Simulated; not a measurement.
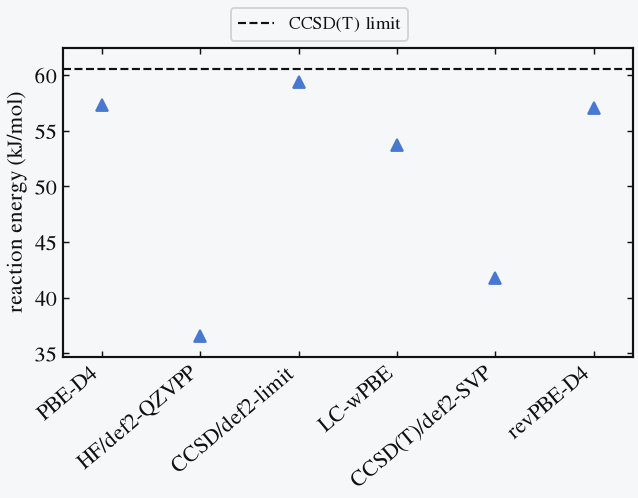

Electronic reaction energy of C₂H₆ClGa (C[CH2][GaH][Cl]) + CHF₃O (OC(F)(F)F) → C₃H₅F₃O (CCOC(F)(F)F) + GaH₂Cl ([Cl][GaH2]) (SMILES in brackets) at several levels (functionals in def2-TZVPP unless a basis is named), isolated molecules at PBE0-D4 triple-zeta geometries, minima by their frequencies, no zero-point or thermal terms. The line is frozen-core CCSD(T) at the basis limit (MP2 extrapolated from triple and quadruple zeta, plus CCSD(T) less MP2 in a smaller set). No dispersion term is added to LC-wPBE. The distance of CCSD(T)/def2-SVP to the limit includes basis error. The limit lies 4.6 kJ/mol from CCSD(T)/def2-TZVPP, so the line itself is uncertain by a part of that.

Question: What range do the values span, the line included?

Answer: From 36.6 kJ/mol (HF/def2-QZVPP) to 60.5 kJ/mol (CCSD(T) limit).

Question: Which level comes closest to the line (CCSD(T) limit), and which misses most?

Answer: Closest CCSD/def2-limit (59.4 kJ/mol), against 60.5 kJ/mol; farthest HF/def2-QZVPP (36.6 kJ/mol).

Note: no scalar relativity up to krypton; outer-core shells are correlated without core-valence functions, which makes the correlated values less sure; one conformer of each flexible molecule.
